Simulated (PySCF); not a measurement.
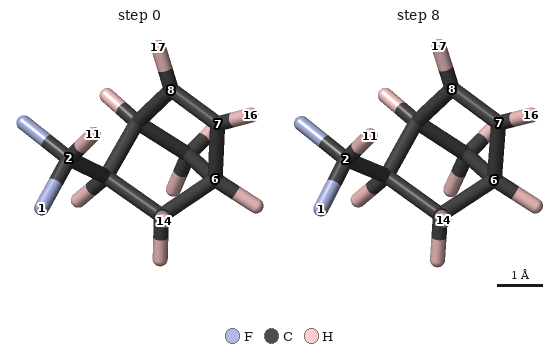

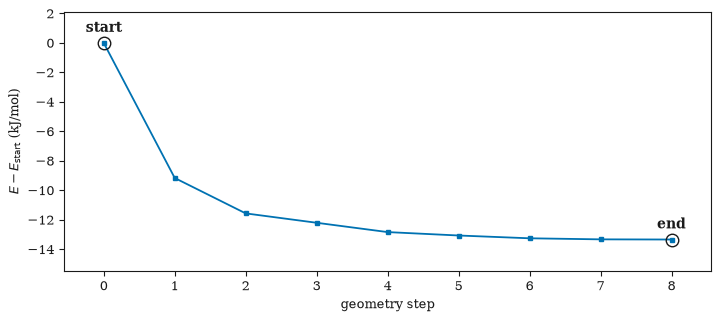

First and last geometry of a relaxation of C8H10F2, with the history of the run. The picture is a stick view, seen at a tilt.

The start comes from GFN2-xTB. Its atoms were then displaced at random by about 0.01 Å.

Method: PBE0-D3(BJ)/def2-SVP geometry optimisation, gas phase (PySCF). 

Read the history and describe the run.

Answer. It converged. The largest moves after the best rigid fit, 0.061 Å, are those of F and H atoms. Largest moves by element: H 0.061 Å, F 0.060 Å, C 0.054 Å. Among the contacts that change: C–F 1.387 → 1.356 Å, C–H 1.069 → 1.101 Å, C–C 1.586 → 1.560 Å, C–C 1.572 → 1.548 Å. Bond angles that change, for instance: C–C–H 109.4° → 106.0°, H–C–H 109.5° → 107.0°, C–C–C 105.0° → 107.1°. After 8 geometry steps the energy has fallen by 13.3 kJ/mol. Cost: 6.1 min on 1 thread of AMD EPYC (shared host).

```json
{"step": "0", "E − E(0), kJ/mol": "0.00"}
{"step": "1", "E − E(0), kJ/mol": "-9.16"}
{"step": "2", "E − E(0), kJ/mol": "-11.56"}
{"step": "3", "E − E(0), kJ/mol": "-12.20"}
{"step": "4", "E − E(0), kJ/mol": "-12.83"}
{"step": "5", "E − E(0), kJ/mol": "-13.06"}
{"step": "6", "E − E(0), kJ/mol": "-13.25"}
{"step": "7", "E − E(0), kJ/mol": "-13.33"}
{"step": "8", "E − E(0), kJ/mol": "-13.34"}
```
